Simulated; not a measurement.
**Run report: EuCl2, single-point calculation (part 1 of 3)**

System: EuCl2 (Fm-3m, 6 atoms in the cell).
Method: DFT LDA+U+J, scalar-relativistic, plane waves, PAW, U = 8 eV, J = 0.5 eV on Eu atom 1 f; U = 8 eV, J = 0.5 eV on Eu atom 4 f, spin-polarised.

The structure was built on a prototype by a generator; it need not be a known phase. The run did not end well. It belongs to a series of runs on one base structure; here: ferrimagnetic site moments held. Figures and captions count atoms from 1; the log counts them from 0 in places.

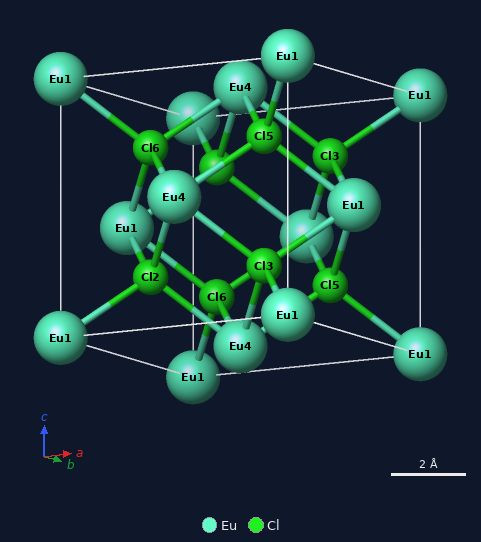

Figure 1. The structure as given in the input (ball-and-stick view of the cell 2 times as large as that of the calculation, set on its symmetry axes, seen at an oblique angle; atoms are numbered from 1 in the order of the input). An atom can appear more than once, as a periodic image. Near neighbours in the periodic cell (some may lie outside the picture): Eu has 8 Cl at 3.09 Å; Cl has 4 Eu at 3.09 Å.

## Input file
```yaml
crystal:
  lattice:
    - [0.0, 3.57117409, 3.57117409]
    - [7.14234818, 3.57117409, 3.57117409]
    - [7.14234818, 7.14234818, 0.0]
  atoms:
    - { symbol: Eu, position: [0.0, 0.0, 0.0], spin: 6.91 }
    - { symbol: Cl, position: [0.25, 0.25, 0.0] }
    - { symbol: Cl, position: [0.75, 0.75, 0.0] }
    - { symbol: Eu, position: [0.0, 0.0, 0.5], spin: -3.45 }
    - { symbol: Cl, position: [0.25, 0.25, 0.5] }
    - { symbol: Cl, position: [0.75, 0.75, 0.5] }
basis:
  ecutwfc: 420
  ecutrho_ratio: 4
kpoints:
  mp_grid: { grid: [5, 5, 5] }
hamiltonian:
  xc: lda
  hubbard:
    sites:
      - { site: 0, l: f, u: 8.0, j: 0.5 }
      - { site: 3, l: f, u: 8.0, j: 0.5 }
scf:
  occupations: { method: gaussian, width: 0.05 }
  lower_state_search: "off"
  max_iter: 150
output:
  forces: true
  stress: true
  eigenvalues: true
  populations: true
  hubbard: { sites: [{ site: 0, l: f }, { site: 3, l: f }] }
magnetization:
  spin_polarized: true
  spin_locking: { lock_spins: true }
```

Hardware: 4 threads of Arm Neoverse N1, 16 GiB of memory available, shared host.

Run as:
```bash
dft run input.yaml --threads 4 --pin off --max-ram 6144MiB --backend cpu --events-out ev --progress --plain --runs-dir out
```

## What the program printed
```
Warning: output.stress: scf.convergence.dr2_threshold = 1e-7 eV (the SCF's general default) is looser than the 6e-10 eV advised for a printed stress (1e-10 eV for each atom of the cell: 6). What an SCF threshold leaves in a stress goes as its square root, and in the free energy as the threshold itself, and one threshold admits the most on a small cell: of the crystals measured, under no hybrid functional and no lock of the moments, on runs that ended without the residual-converged pass, on stresses that held no estimate of that error, the worst erred by over 100 MPa in a component at 1e-7 eV an atom and by under 5 at 1e-10. Set scf.convergence.dr2_threshold to 6e-10 eV or tighter. The threshold is an SCF's pass mark: one that does not reach it within its budget of iterations ends unconverged, or closes short of it on a stop that the run arms, and scf.convergence.dr2_threshold's page says what that costs each kind of run
Warning: output.stress: the lock of the moments that magnetization.spin_locking holds to the close lets an SCF meet its threshold on dr2 anywhere within the lock's freeze window, and the stress can move with the moments there: no threshold on dr2 bounds that. The window is the square root of the freeze energy over magnetization.spin_locking.lambda. Set magnetization.spin_locking.freeze_energy_tol to 1e-7 of magnetization.spin_locking.lambda or tighter (1e-7 eV at magnetization.spin_locking.lambda's default), and hold the SCF's own gates tight with it: the threshold on dr2 and, on a non-collinear run, whose gate on the magnetisation can be let go, scf.convergence.magnetization_residual_energy_tol, under 2e-7 eV over the cell's volume in cubic angstroms (a run under these bars is not thereby shown to hold its stress)
basis.fft_grid_basis auto: the FFT boxes are laid along the combinations [[1, 0, 0], [0, 1, -1], [-1, 1, 0]] of the cell's own vectors, 5.050, 5.050 and 7.142 Å long. The dense box has 36×36×48 points. Along the cell's own vectors, as sized, it would have 36×60×72, 2.50 times as many. basis.fft_grid_basis: typed keeps the cell's own vectors: state it where this run's energies or levels are differenced outside the engine with another run's, or held beside a run that keeps those vectors.
Eu: projections on atomic orbitals take those of the free atom [Kr 4d10] 4f7 5s2 5p6 5d0 6s2, of charge +0.00 (hamiltonian.pseudopotentials.projection_atoms); the dataset's partial waves leave at most 1.0e-3 of an orbital's norm unspanned inside its sphere
Cl: projections on atomic orbitals take those of the free atom [Ne] 3s2 3p5, of charge +0.00 (hamiltonian.pseudopotentials.projection_atoms); the dataset's partial waves leave at most 2.1e-7 of an orbital's norm unspanned inside its sphere
Engine: dft, aarch64-unknown-linux-gnu
Pseudopotentials: kind: paw
Pseudopotential: Eu, paw, valence charge 17, recommended cutoff 420 eV (normal), Eu.paw
Pseudopotential: Cl, paw, valence charge 7, recommended cutoff 420 eV (normal), Cl.paw
Functional definition: SPW92
  exchange = slater_x
  correlation = pw_c
Crystal: 6 atoms, lattice volume = 182.177 Å³
Basis set: ecut = 420 eV, 3579 PW (Γ), FFT grids on a1, a2−a3, −a1+a2
Bands: 44, of which v1, the nominal top of the filled ones, is band 31 counted from 1 (30 counted from 0)
Symmetry: 16 space group operations
Space group: P4/mmm (ITA 123), of the structure as read, at distance tolerance 5.7e-5 Å
Magnetic group: BNS 123.339 (UNI 999), of the structure as read, at distance tolerance 5.7e-5 Å
k-points: 18 of 125
Non-local potential: Eu, projectors of the file, l = 0: 3, l = 1: 2, l = 2: 2, l = 3: 3
Non-local potential: Cl, projectors of the file, l = 0: 2, l = 1: 2, l = 2: 2
PAW form: soft (Blöchl's): semilocal exchange-correlation on the pseudo side does not see the compensation charge
PAW frozen core: Eu, regenerated for the run's functional, and the local potential with it (the file was generated under x = pbe(κ = 0.804, μ = 0.2195149727645171), c = pbe(β = 0.06672455060314922))
PAW frozen core: Cl, regenerated for the run's functional, and the local potential with it (the file was generated under x = pbe(κ = 0.804, μ = 0.2195149727645171), c = pbe(β = 0.06672455060314922))
PAW one-centre angular grid: Eu, 590 points (default); XC on 64 Gauss nodes
PAW one-centre angular grid: Cl, 110 points (default); XC on 64 Gauss nodes
Initial density: superposition of atomic densities (chi_scale 0.1, normalization cell)
Starting moments: Σ|m| = 10.36 μB on 2 of 6 sites
Initial wavefunctions: pseudopotential atomic-orbital guess
Functional: x = slater, c = lda
SCF iter   1: F=-21324.229889 eV  HF=-21319.923598 eV  |F-HF|=4.31e0  |Δ(HF+E_count)|=         —  Δρ=2.37e-1 (↑2.28e-1 ↓2.37e-1)  dr2=6.61e0  dr2_m=8.86e1  M=0.000 μB ∫|m|=14.640 μB  β_m=0.30  ethr=3.10e-3  ⟨swp⟩=8.0  Hψ=7377  notcnv=0  defer=7
preconditioner: auto → Resta (q_TF=auto, 2.280 Å⁻¹)  ε∞=3.7  [insulator: Δε(μ)=3.740 eV  Ē_g=12.841 eV  σ=0.050 eV  W_gap=1.00  n_scr=36 (ndim 8)  ℏωp=21.0 eV  f_vac=0.042  D(μ)=0.00/eV (n_scr^D=0)  ε∞_Penn≈3.7]
spin=Collinear: Resta preconditioning applied to the charge; magnetization (m = ρ↑ − ρ↓) channel mixes plain (no charge-response kernel on spin).
SCF iter   2: F=-21317.739231 eV  HF=-21314.073781 eV  |F-HF|=3.67e0  |Δ(HF+E_count)|=    5.85e0  Δρ=1.57e-1 (↑1.55e-1 ↓1.57e-1)  dr2=1.87e0  dr2_m=4.02e1  M=0.000 μB ∫|m|=14.387 μB  β_m=0.59  ethr=3.10e-3  ⟨swp⟩=4.6  Hψ=3693  notcnv=0  defer=225
SCF iter   3: F=-21360.662209 eV  HF=-21323.628477 eV  |F-HF|=3.70e1  |Δ(HF+E_count)|=    9.55e0  Δρ=4.48e-1 (↑3.14e-1 ↓4.48e-1)  dr2=2.43e1  dr2_m=2.41e2  M=14.000 μB ∫|m|=14.592 μB  β_m=0.49  ethr=3.02e-3  ⟨swp⟩=5.4  Hψ=4305  notcnv=0  defer=178  recentre
SCF iter   4: F=-21304.233197 eV  HF=-21318.340580 eV  |F-HF|=1.41e1  |Δ(HF+E_count)|=    5.29e0  Δρ=1.04e-1 (↑4.29e-2 ↓1.04e-1)  dr2=1.98e1  dr2_m=3.96e0  M=4.000 μB ∫|m|=12.616 μB  β_m=0.75  ethr=3.02e-3  ⟨swp⟩=3.4  Hψ=2491  notcnv=0  defer=149
SCF iter   5: F=-21303.001459 eV  HF=-21320.215670 eV  |F-HF|=1.72e1  |Δ(HF+E_count)|=    1.88e0  Δρ=6.64e-2 (↑2.41e-2 ↓6.64e-2)  dr2=1.20e1  dr2_m=1.11e0  M=0.180 μB ∫|m|=14.022 μB  β_m=0.54  ethr=3.02e-3  ⟨swp⟩=4.7  Hψ=3368  notcnv=0  defer=218
SCF iter   6: F=-21315.286642 eV  HF=-21317.706879 eV  |F-HF|=2.42e0  |Δ(HF+E_count)|=    2.51e0  Δρ=3.13e-2 (↑3.13e-2 ↓1.37e-2)  dr2=2.50e0  dr2_m=2.12e-1  M=1.017 μB ∫|m|=13.162 μB  β_m=0.77  ethr=3.02e-3  ⟨swp⟩=4.3  Hψ=3691  notcnv=0  defer=207
SCF iter   7: F=-21324.180638 eV  HF=-21320.228346 eV  |F-HF|=3.95e0  |Δ(HF+E_count)|=    2.52e0  Δρ=5.91e-2 (↑5.91e-2 ↓4.30e-2)  dr2=3.95e-1  dr2_m=4.35e0  M=2.036 μB ∫|m|=12.192 μB  β_m=0.79  ethr=3.02e-3  ⟨swp⟩=3.4  Hψ=3244  notcnv=0  defer=250  recentre
SCF iter   8: F=-21323.444577 eV  HF=-21322.441908 eV  |F-HF|=1.00e0  |Δ(HF+E_count)|=    2.21e0  Δρ=5.12e-2 (↑5.12e-2 ↓4.63e-2)  dr2=2.48e-1  dr2_m=3.93e0  M=2.066 μB ∫|m|=12.131 μB  β_m=0.89  ethr=6.37e-4  ⟨swp⟩=4.7  Hψ=3114  notcnv=0  defer=270
SCF iter   9: F=-21312.923586 eV  HF=-21323.646522 eV  |F-HF|=1.07e1  |Δ(HF+E_count)|=    1.20e0  Δρ=1.65e-1 (↑5.33e-2 ↓1.65e-1)  dr2=2.07e1  dr2_m=1.91e1  M=5.413 μB ∫|m|=11.078 μB  β_m=0.44  ethr=4.01e-4  ⟨swp⟩=4.4  Hψ=3569  notcnv=0  defer=219  recentre
SCF iter  10: F=-21323.416875 eV  HF=-21322.475289 eV  |F-HF|=9.42e-1  |Δ(HF+E_count)|=    1.17e0  Δρ=7.38e-2 (↑4.40e-2 ↓7.38e-2)  dr2=1.67e0  dr2_m=5.76e0  M=2.703 μB ∫|m|=11.633 μB  β_m=0.56  ethr=4.01e-4  ⟨swp⟩=1.8  Hψ=2006  notcnv=0  defer=210
SCF iter  11: F=-21322.931164 eV  HF=-21322.013088 eV  |F-HF|=9.18e-1  |Δ(HF+E_count)|=   4.62e-1  Δρ=3.92e-2 (↑3.92e-2 ↓3.55e-2)  dr2=8.16e-2  dr2_m=2.33e0  M=2.003 μB ∫|m|=12.183 μB  β_m=0.89  ethr=4.01e-4  ⟨swp⟩=4.5  Hψ=3423  notcnv=0  defer=225
SCF iter  12: F=-21321.507168 eV  HF=-21320.114183 eV  |F-HF|=1.39e0  |Δ(HF+E_count)|=    1.90e0  Δρ=3.81e-2 (↑3.81e-2 ↓2.44e-2)  dr2=4.90e-1  dr2_m=1.63e0  M=2.000 μB ∫|m|=12.191 μB  β_m=0.94  ethr=1.32e-4  ⟨swp⟩=4.1  Hψ=3456  notcnv=0  defer=264
SCF iter  13: F=-21319.971430 eV  HF=-21319.463027 eV  |F-HF|=5.08e-1  |Δ(HF+E_count)|=   6.51e-1  Δρ=3.08e-2 (↑3.08e-2 ↓1.37e-2)  dr2=6.39e-1  dr2_m=8.22e-1  M=2.000 μB ∫|m|=12.170 μB  β_m=0.33  ethr=1.32e-4  ⟨swp⟩=3.9  Hψ=3359  notcnv=0  defer=267
SCF iter  14: F=-21318.654569 eV  HF=-21318.787464 eV  |F-HF|=1.33e-1  |Δ(HF+E_count)|=   6.76e-1  Δρ=2.50e-2 (↑2.50e-2 ↓5.01e-3)  dr2=8.00e-1  dr2_m=3.17e-1  M=2.000 μB ∫|m|=12.173 μB  β_m=0.10  ethr=1.32e-4  ⟨swp⟩=3.9  Hψ=3245  notcnv=0  defer=266
SCF iter  15: F=-21317.365535 eV  HF=-21318.772516 eV  |F-HF|=1.41e0  |Δ(HF+E_count)|=   1.49e-2  Δρ=1.85e-2 (↑1.85e-2 ↓1.28e-2)  dr2=1.29e0  dr2_m=4.38e-2  M=2.000 μB ∫|m|=12.161 μB  β_m=0.44  ethr=1.32e-4  ⟨swp⟩=4.7  Hψ=3346  notcnv=0  defer=263
SCF iter  16: F=-21317.187948 eV  HF=-21317.610306 eV  |F-HF|=4.22e-1  |Δ(HF+E_count)|=    1.16e0  Δρ=2.08e-2 (↑3.86e-3 ↓2.08e-2)  dr2=6.24e-1  dr2_m=2.00e-1  M=2.000 μB ∫|m|=12.136 μB  β_m=0.40  ethr=1.32e-4  ⟨swp⟩=4.7  Hψ=3803  notcnv=0  defer=234
SCF iter  17: F=-21317.800702 eV  HF=-21317.882336 eV  |F-HF|=8.16e-2  |Δ(HF+E_count)|=   2.72e-1  Δρ=9.39e-3 (↑2.24e-3 ↓9.39e-3)  dr2=1.97e-1  dr2_m=3.00e-2  M=2.000 μB ∫|m|=12.133 μB  β_m=0.70  ethr=1.32e-4  ⟨swp⟩=3.7  Hψ=3180  notcnv=0  defer=233
SCF iter  18: F=-21318.530679 eV  HF=-21318.569649 eV  |F-HF|=3.90e-2  |Δ(HF+E_count)|=   6.87e-1  Δρ=5.83e-3 (↑1.23e-3 ↓5.83e-3)  dr2=4.71e-2  dr2_m=1.48e-2  M=2.000 μB ∫|m|=12.121 μB  β_m=0.71  ethr=1.32e-4  ⟨swp⟩=4.2  Hψ=3512  notcnv=0  defer=230
SCF iter  19: F=-21318.349449 eV  HF=-21318.350844 eV  |F-HF|=1.40e-3  |Δ(HF+E_count)|=   2.19e-1  Δρ=1.17e-3 (↑3.63e-4 ↓1.17e-3)  dr2=1.95e-3  dr2_m=5.84e-4  M=2.000 μB ∫|m|=12.125 μB  β_m=0.81  ethr=7.59e-5  ⟨swp⟩=3.1  Hψ=3229  notcnv=0  defer=211
SCF iter  20: F=-21318.302290 eV  HF=-21318.302389 eV  |F-HF|=9.89e-5  |Δ(HF+E_count)|=   4.85e-2  Δρ=2.45e-4 (↑9.27e-5 ↓2.45e-4)  dr2=1.04e-4  dr2_m=2.16e-5  M=2.000 μB ∫|m|=12.125 μB  β_m=0.79  ethr=3.15e-6  ⟨swp⟩=2.0  Hψ=2436  notcnv=0  defer=211
SCF iter  21: F=-21318.295113 eV  HF=-21318.295114 eV  |F-HF|=3.54e-7  |Δ(HF+E_count)|=   7.28e-3  Δρ=3.05e-5 (↑1.80e-5 ↓3.05e-5)  dr2=3.09e-6  dr2_m=3.95e-7  M=2.000 μB ∫|m|=12.125 μB  β_m=0.90  ethr=1.68e-7  ⟨swp⟩=2.1  Hψ=2495  notcnv=0  defer=211
SCF iter  22: F=-21318.294140 eV  HF=-21318.294141 eV  |F-HF|=3.67e-8  |Δ(HF+E_count)|=   9.73e-4  Δρ=5.72e-6 (↑3.80e-6 ↓5.72e-6)  dr2=2.49e-7  dr2_m=6.99e-9  M=2.000 μB ∫|m|=12.125 μB  β_m=0.91  ethr=4.98e-9  ⟨swp⟩=2.1  Hψ=2454  notcnv=0  defer=211
SCF iter  23: F=-21318.294177 eV  HF=-21318.294177 eV  |F-HF|=1.34e-8  |Δ(HF+E_count)|=   3.66e-5  Δρ=1.54e-6 (↑1.54e-6 ↓1.50e-6)  dr2=2.78e-8  dr2_m=1.36e-10  M=2.000 μB ∫|m|=12.125 μB  ethr=1.61e-10  ⟨swp⟩=18.2  Hψ=12052  notcnv=0
Constraint outer step 1 at iter 23: max|Δm| = 1.31e0 μB  λ_eff = 1.000 eV/μB²  [c0 t1: gradient δμ = -2.612e0 eV/μB]
Mixer restart at iter 23: flushing history
SCF iter  24: F=-21256.917458 eV  HF=-21322.098009 eV  |F-HF|=6.52e1  |Δ(HF+E_count)|=         —  Δρ=2.52e-1 (↑5.58e-2 ↓2.52e-1)  dr2=8.15e1  dr2_m=2.97e1  M=9.496 μB ∫|m|=11.151 μB  β_m=0.91  ethr=4.48e-11  ⟨swp⟩=9.6  Hψ=10990  notcnv=0  defer=133
SCF iter  25: F=-18993.600035 eV  HF=-21636.081258 eV  |F-HF|=2.64e3  |Δ(HF+E_count)|=    3.14e2  Δρ=6.45e-1 (↑6.45e-1 ↓4.12e-1)  dr2=2.25e3  dr2_m=9.39e1  M=-2.735 μB ∫|m|=6.448 μB  β_m=0.01  ethr=3.10e-3  ⟨swp⟩=5.6  Hψ=8879  notcnv=0  defer=184  recentre
SCF iter  26: F=-21265.248391 eV  HF=-21321.805167 eV  |F-HF|=5.66e1  |Δ(HF+E_count)|=    3.14e2  Δρ=2.35e-1 (↑5.20e-2 ↓2.35e-1)  dr2=7.17e1  dr2_m=2.58e1  M=9.010 μB ∫|m|=11.102 μB  β_m=0.01  ethr=3.10e-3  ⟨swp⟩=10.1  Hψ=8467  notcnv=0  defer=211
SCF iter  27: F=-21263.266045 eV  HF=-21322.232578 eV  |F-HF|=5.90e1  |Δ(HF+E_count)|=   4.27e-1  Δρ=2.36e-1 (↑5.16e-2 ↓2.36e-1)  dr2=7.35e1  dr2_m=2.58e1  M=9.041 μB ∫|m|=11.094 μB  β_m=0.01  ethr=3.10e-3  ⟨swp⟩=7.3  Hψ=4340  notcnv=0  defer=190
SCF iter  28: F=-21221.713150 eV  HF=-21321.878838 eV  |F-HF|=1.00e2  |Δ(HF+E_count)|=   3.54e-1  Δρ=2.95e-1 (↑6.22e-2 ↓2.95e-1)  dr2=1.18e2  dr2_m=3.98e1  M=10.881 μB ∫|m|=11.469 μB  β_m=0.00  ethr=3.10e-3  ⟨swp⟩=3.7  Hψ=2349  notcnv=0  defer=181
SCF iter  29: F=-21285.825537 eV  HF=-21319.267459 eV  |F-HF|=3.34e1  |Δ(HF+E_count)|=    2.61e0  Δρ=1.84e-1 (↑4.14e-2 ↓1.84e-1)  dr2=4.52e1  dr2_m=1.57e1  M=7.695 μB ∫|m|=11.063 μB  β_m=0.01  ethr=3.10e-3  ⟨swp⟩=6.0  Hψ=2953  notcnv=0  defer=180
SCF iter  30: F=-21313.426862 eV  HF=-21316.938705 eV  |F-HF|=3.51e0  |Δ(HF+E_count)|=    2.33e0  Δρ=3.78e-2 (↑7.38e-3 ↓3.78e-2)  dr2=2.64e0  dr2_m=4.83e-1  M=2.000 μB ∫|m|=12.224 μB  β_m=0.05  ethr=3.10e-3  ⟨swp⟩=10.3  Hψ=6793  notcnv=1  defer=184
SCF iter  31: F=-21314.626240 eV  HF=-21316.796845 eV  |F-HF|=2.17e0  |Δ(HF+E_count)|=   1.42e-1  Δρ=3.04e-2 (↑6.00e-3 ↓3.04e-2)  dr2=1.71e0  dr2_m=3.16e-1  M=2.000 μB ∫|m|=12.207 μB  β_m=0.20  ethr=3.10e-3  ⟨swp⟩=3.7  Hψ=2503  notcnv=0  defer=170
SCF iter  32: F=-21303.306551 eV  HF=-21317.774677 eV  |F-HF|=1.45e1  |Δ(HF+E_count)|=   9.78e-1  Δρ=1.25e-1 (↑3.08e-2 ↓1.25e-1)  dr2=2.01e1  dr2_m=7.49e0  M=6.029 μB ∫|m|=11.119 μB  β_m=0.14  ethr=2.76e-3  ⟨swp⟩=6.3  Hψ=4110  notcnv=0  defer=224  recentre
SCF iter  33: F=-21303.001548 eV  HF=-21317.755078 eV  |F-HF|=1.48e1  |Δ(HF+E_count)|=   1.96e-2  Δρ=1.25e-1 (↑3.07e-2 ↓1.25e-1)  dr2=2.04e1  dr2_m=7.48e0  M=6.048 μB ∫|m|=11.115 μB  β_m=0.08  ethr=2.76e-3  ⟨swp⟩=5.7  Hψ=3147  notcnv=0  defer=179
SCF iter  34: F=-21314.747628 eV  HF=-21316.165398 eV  |F-HF|=1.42e0  |Δ(HF+E_count)|=    1.59e0  Δρ=3.08e-2 (↑5.65e-3 ↓3.08e-2)  dr2=1.36e0  dr2_m=4.03e-1  M=2.000 μB ∫|m|=12.200 μB  β_m=0.09  ethr=2.76e-3  ⟨swp⟩=7.1  Hψ=4523  notcnv=0  defer=174
SCF iter  35: F=-21316.241123 eV  HF=-21316.649933 eV  |F-HF|=4.09e-1  |Δ(HF+E_count)|=   4.85e-1  Δρ=5.12e-2 (↑1.21e-2 ↓5.12e-2)  dr2=3.23e0  dr2_m=1.23e0  M=3.927 μB ∫|m|=11.354 μB  β_m=0.05  ethr=2.19e-3  ⟨swp⟩=4.8  Hψ=3173  notcnv=0  defer=214  recentre
SCF iter  36: F=-21316.702144 eV  HF=-21316.450829 eV  |F-HF|=2.51e-1  |Δ(HF+E_count)|=   1.99e-1  Δρ=1.32e-2 (↑4.25e-3 ↓1.32e-2)  dr2=1.85e-1  dr2_m=8.87e-2  M=2.862 μB ∫|m|=11.658 μB  β_m=0.07  ethr=2.19e-3  ⟨swp⟩=3.2  Hψ=2135  notcnv=0  defer=175
SCF iter  37: F=-21316.677378 eV  HF=-21316.504232 eV  |F-HF|=1.73e-1  |Δ(HF+E_count)|=   5.34e-2  Δρ=2.79e-2 (↑7.06e-3 ↓2.79e-2)  dr2=9.25e-1  dr2_m=3.73e-1  M=3.273 μB ∫|m|=11.513 μB  β_m=0.54  ethr=2.99e-4  ⟨swp⟩=3.4  Hψ=1938  notcnv=0  defer=194  recentre
SCF iter  38: F=-21316.561850 eV  HF=-21316.394469 eV  |F-HF|=1.67e-1  |Δ(HF+E_count)|=   1.10e-1  Δρ=7.24e-3 (↑1.88e-3 ↓7.24e-3)  dr2=4.62e-2  dr2_m=2.50e-2  M=2.652 μB ∫|m|=11.757 μB  β_m=0.77  ethr=2.99e-4  ⟨swp⟩=3.8  Hψ=1884  notcnv=0  defer=188
SCF iter  39: F=-21316.301471 eV  HF=-21316.329884 eV  |F-HF|=2.84e-2  |Δ(HF+E_count)|=   6.46e-2  Δρ=7.64e-3 (↑1.72e-3 ↓7.64e-3)  dr2=7.50e-2  dr2_m=2.67e-2  M=2.294 μB ∫|m|=11.963 μB  β_m=0.77  ethr=7.45e-5  ⟨swp⟩=3.9  Hψ=2260  notcnv=0  defer=184
SCF iter  40: F=-21316.438158 eV  HF=-21316.380970 eV  |F-HF|=5.72e-2  |Δ(HF+E_count)|=   5.11e-2  Δρ=3.97e-3 (↑7.93e-4 ↓3.97e-3)  dr2=1.27e-2  dr2_m=7.14e-3  M=2.406 μB ∫|m|=11.892 μB  ethr=7.45e-5  ⟨swp⟩=2.7  Hψ=1835  notcnv=0  defer=191
Constraint outer step 2 at iter 40: max|Δm| = 8.24e-1 μB  λ_eff = 1.000 eV/μB²  [c0 t1: secant δμ = -4.469e0 eV/μB]
Mixer restart at iter 40: flushing history
```

Timing: the run behind this (6 atoms in its input) lasted 3.3 min of wall time on 4 threads of Arm Neoverse N1. The machine was shared with other jobs. The program was a development build.
